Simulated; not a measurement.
# Run report: PbS, single-point calculation

- system: PbS (2 atoms in the cell)
- method: DFT RPBE + D4, scalar-relativistic, plane waves, PAW, no spin polarisation

It belongs to a series of runs on one base structure; here: volume 26.227 Å³/atom. Figures and captions count atoms from 1; the log counts them from 0 in places.

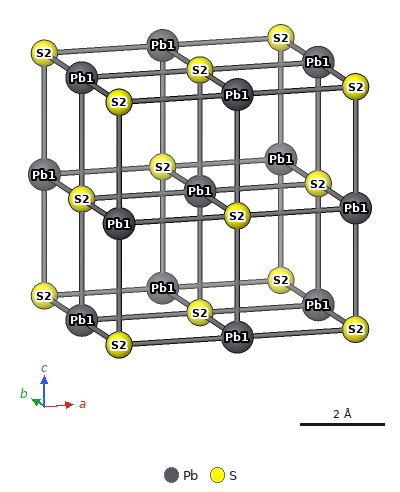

**Figure 1.** The structure as given in the input (ball-and-stick view of the cell 4 times as large as that of the calculation, set on its symmetry axes, seen slightly off an axis; atoms are numbered from 1 in the order of the input). An atom can appear more than once, as a periodic image. Near neighbours in the periodic cell (some may lie outside the picture): Pb has 6 S at 2.97 Å; S has 6 Pb at 2.97 Å.

## The input
```yaml
crystal:
  lattice:
    - [0.0, 2.9710894141, 2.9710894141]
    - [2.9710894141, 0.0, 2.9710894141]
    - [2.9710894141, 2.9710894141, 0.0]
  atoms:
    - { symbol: Pb, position: [0.5, 0.5, 0.5] }
    - { symbol: S, position: [0.0, 0.0, 0.0] }
basis:
  ecutwfc: 420
  ecutrho_ratio: 4
kpoints:
  mp_grid: { grid: [8, 8, 8] }
hamiltonian:
  xc: rpbe
  dispersion: d4
scf:
  occupations: { method: gaussian, width: 0.05 }
output:
  forces: true
  stress: true
  eigenvalues: true
```

Machine: 4 threads of Arm Neoverse V1, 24 GiB of memory available, shared host.

Launched with:
```bash
dft run input.yaml --threads 4 --pin off --max-ram 8192MiB --backend cpu --events-out ev --progress --plain --runs-dir out
```

## The program's output
```
Engine: dft, aarch64-unknown-linux-gnu
Pseudopotentials: kind: paw
Pseudopotential: Pb, paw, valence charge 14, recommended cutoff 420 eV (normal), Pb.paw
Pseudopotential: S, paw, valence charge 6, recommended cutoff 420 eV (normal), S.paw
Functional definition: RPBE
  parameter kappa = 0.804
  parameter beta = 0.06672455060314922
  exchange = rpbe_x(kappa = kappa, mu = beta*pi^2/3)
  correlation = pbe_c(beta = beta)
Crystal: 2 atoms, lattice volume = 52.454 Å³
Basis set: ecut = 420 eV, 965 PW (Γ), exchange–correlation on 60×60×60 points (8 copies of the dense FFT grid, shifted against one another)
Bands: 14, of which v1, the nominal top of the filled ones, is band 10 counted from 1 (9 counted from 0)
Symmetry: 48 space group operations
Space group: Fm-3m (ITA 225), of the structure as read, at distance tolerance 3.7e-5 Å
k-points: 29 of 512
Non-local potential: Pb, projectors of the file, l = 0: 2, l = 1: 2, l = 2: 2, l = 3: 2
Non-local potential: S, projectors of the file, l = 0: 2, l = 1: 2, l = 2: 2
PAW form: soft (Blöchl's): semilocal exchange-correlation on the pseudo side does not see the compensation charge
PAW frozen core: Pb, regenerated for the run's functional, and the local potential with it (the file was generated under x = pbe(κ = 0.804, μ = 0.2195149727645171), c = pbe(β = 0.06672455060314922))
PAW frozen core: S, regenerated for the run's functional, and the local potential with it (the file was generated under x = pbe(κ = 0.804, μ = 0.2195149727645171), c = pbe(β = 0.06672455060314922))
PAW one-centre angular grid: Pb, 590 points (default); XC on 64 Gauss nodes
PAW one-centre angular grid: S, 110 points (default); XC on 64 Gauss nodes
Initial density: superposition of atomic densities (neutral atoms: chi_scale 0, normalization atom), corrected by the library's trained network
Initial wavefunctions: pseudopotential atomic-orbital guess
Functional: x = rpbe, c = pbe(β = 0.06672455060314922)
SCF iter   1: F=—  HF=-12829.690665 eV  |F-HF|=—  |Δ(HF+E_count)|=         —  Δρ=3.25e-3  dr2=7.28e-3  ethr=1.77e-3  ⟨swp⟩=6.4  Hψ=2413  notcnv=0
preconditioner: auto → none  [insulator: Δε(μ)=0.493 eV  Ē_g=15.550 eV  σ=0.050 eV  W_gap=1.00  n_scr=14 (ndim 8)  ℏωp=22.9 eV  f_vac=0.000  D(μ)=0.00/eV (n_scr^D=0)  ε∞_Penn≈3.2]
SCF iter   2: F=—  HF=-12829.688406 eV  |F-HF|=—  |Δ(HF+E_count)|=   2.26e-3  Δρ=1.46e-3  dr2=1.66e-3  ethr=3.64e-5  ⟨swp⟩=2.3  Hψ=922  notcnv=0
SCF iter   3: F=—  HF=-12829.688243 eV  |F-HF|=—  |Δ(HF+E_count)|=   1.63e-4  Δρ=4.91e-4  dr2=1.66e-4  ethr=8.28e-6  ⟨swp⟩=2.0  Hψ=496  notcnv=0
SCF iter   4: F=—  HF=-12829.688236 eV  |F-HF|=—  |Δ(HF+E_count)|=   6.78e-6  Δρ=5.69e-5  dr2=1.05e-6  ethr=8.32e-7  ⟨swp⟩=2.2  Hψ=513  notcnv=0
SCF iter   5: F=—  HF=-12829.688234 eV  |F-HF|=—  |Δ(HF+E_count)|=   2.28e-6  Δρ=1.20e-5  dr2=4.21e-8  ethr=5.27e-9  ⟨swp⟩=2.0  Hψ=696  notcnv=0
SCF iter   6: F=-12829.688234 eV  HF=-12829.688234 eV  |F-HF|=8.62e-10  |Δ(HF+E_count)|=   1.10e-7  Δρ=2.47e-6  dr2=3.37e-9  ethr=2.11e-10  ⟨swp⟩=2.8  Hψ=1649  notcnv=0
SCF 1 converged in 6 iterations: F = -12829.688234 eV  dr2 = 3.37e-9
  greatest PAW one-centre occupation: 0.982 electrons in one spin orbital (limit 2), on the Pb atom at site 0 (counted from 0), in its partial waves of l = 2
SCF converged after 6 iterations
Free energy (F): -12829.688234 eV
Harris-Foulkes:  -12829.688234 eV  (|F-HF|=8.62e-10)
Internal energy: -12829.688234 eV  (E = F + TS)
E sigma→0 (E₀):  -12829.688234 eV
Fermi energy:    8.727477 eV
--- Per-component energies (eV) ---
  E_band       = -54.661605
  E_kinetic    = 393.609812
  E_local      = -1225.333826  (includes V_loc(G=0)·N_el)
  E_nonlocal   = 377.881148
  E_hartree    = 477.097504
  E_xc         = -319.255891
  E_vxc        = -220.283631  (∫ρ·V_xc dr)
  E_paw        = -11021.673098  (= ΣΔE_a)
  E_vpaw       = -334.732299  (= ΣTr[D̂ρ^β])
  E_aug_tail   = 0.000054  (compensation charges beyond the density's cutoff)
  E_ewald      = -1510.636715
  E_disp       = -1.418730  (pairwise vdW)
  E_core_change = 0.041508  (= ΣΔE_core)
  E_smearing   = -0.000000  (= −TS)
  E_closure    = 0.000000  (closes the sum)
  Σ components = -12829.688234   (vs F -12829.688234, Δ=0.00e0)
--- Forces (eV/Å), atoms counted from 1 ---
  atom   1  Pb     0.00000000    -0.00000000     0.00000000
  atom   2  S     -0.00000000    -0.00000000     0.00000000
  max |Σ_I F_I| component: 7.88e-29 eV/Å
--- Stress (GPa, compression-positive) ---
        0.001327      -0.000000       0.000000
       -0.000000       0.001327       0.000000
        0.000000       0.000000       0.001327
  P = ⅓ Tr σ = 0.0013 GPa (0.013 kbar)
--- Band table (eV; the first three rows and the last of 29) ---
  k-point 0: bands = ["-8.4006", "-8.4006", "-8.4006", "-8.3805", "-8.3805", "-5.0543", "2.4894", "6.3293", "6.3293", "6.3293", "13.7442", "13.7442", "13.7442", "15.2545"]
  k-point 1: bands = ["-8.3999", "-8.3974", "-8.3974", "-8.3816", "-8.3816", "-4.9233", "2.0389", "6.3706", "6.3706", "6.6703", "12.5390", "12.9611", "12.9611", "15.2589"]
  k-point 2: bands = ["-8.4012", "-8.4012", "-8.3985", "-8.3729", "-8.3729", "-4.5601", "1.0763", "6.4875", "6.4875", "7.3374", "10.9229", "11.7557", "11.7557", "15.4652"]
  k-point 28: bands = ["-8.4857", "-8.3847", "-8.3847", "-8.3792", "-8.3422", "-3.3828", "0.6019", "4.1244", "4.1244", "7.4622", "10.7431", "13.2194", "13.2194", "16.6960"]
```

## Summary

| quantity | value |
| --- | --- |
| outcome | converged |
| space group (tolerance 0.01 Å) | Fm-3m (225) |
| electrons treated | 20 |
| free energy | −12829.6882 eV |
| dispersion energy | −1.4187 eV |
| Fermi energy | 8.727 eV |
| gap on the k-point mesh | 0.47 eV |
| pressure | 0.00 GPa |
| largest force (length of the vector) | under 0.001 eV/Å |
| wall time | 0.63 s (CPU time 1.8 s) |
| peak memory | 0.32 GiB |

## Notes

Spin–orbit coupling is left out, which matters for Pb.
